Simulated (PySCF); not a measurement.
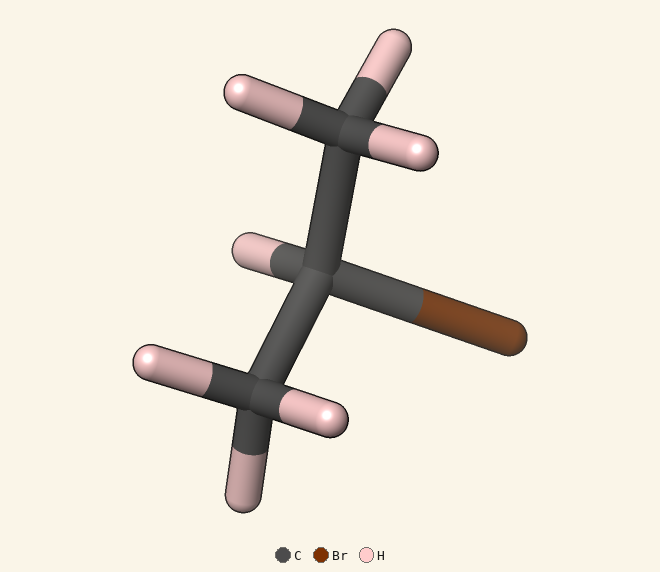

Computed geometry: GFN2-xTB optimisation. No frequency run is at hand to confirm it as a minimum. Method: PBE0/def2-SVPD, gas phase (PySCF 2.14.0). Excitations: vertical, linear response.

Computed properties:

The species is C3H7Br (`CC(C)Br`).
- dipole moment: 2.35 D
- HOMO energy (Kohn–Sham orbital): −7.82 eV
- LUMO energy (Kohn–Sham orbital): −0.17 eV
- HOMO–LUMO gap: 7.65 eV
- mean static polarisability: 61.0 bohr³
- lowest vertical singlet excitation: 6.05 eV
- its oscillator strength: 0.000
- brightest of the 8 lowest singlets: 8.29 eV
- its oscillator strength: 0.07

The geometry is semi-empirical. Around Br such bond lengths and angles can be off by a tenth of an ångström or more and by several degrees, and values that hang on the shape move with them.

Run time: the TDDFT PBE0/def2-SVPD run behind this (11 atoms in its input) took 13 s (wall time) on one thread (processor not recorded).
